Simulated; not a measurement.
# States layer by layer in 1T-VSe₂ bilayer

The density of states of 1T-VSe₂ bilayer, projected onto the atoms of each layer (PBE-D3(BJ), 18 × 18 k-points in the plane). Symbols along the top name the layers, the dashed line is the Fermi level. The brightest or darkest 1 % of values share one colour.

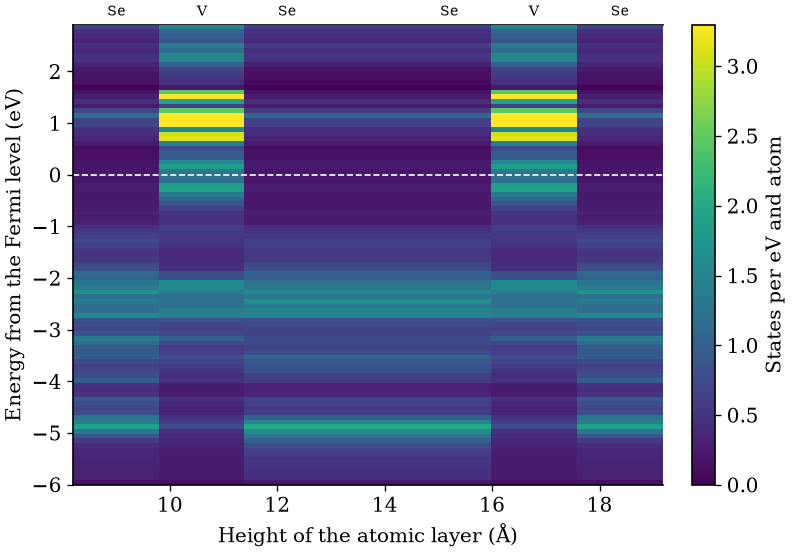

Within 1 eV of the Fermi level the V layers at 10.6 and 16.8 Å have the most states, 1.42 per eV and atom, and the Se layers at 9.0, 12.2, 15.2 and 18.4 Å the fewest, 0.26. Only some of the empty bands were computed, so the map stops below the last of them and may lack states near its top.

Measured cost: 1.7 min on 4 threads of Intel Xeon Platinum 8375C at 2.90GHz (Ice Lake), shared host (SCF, bands and DOS, PBE-D3(BJ), spin-polarised, VSe2, 6 atoms, k-mesh 18×18×1, cutoff 420 eV).
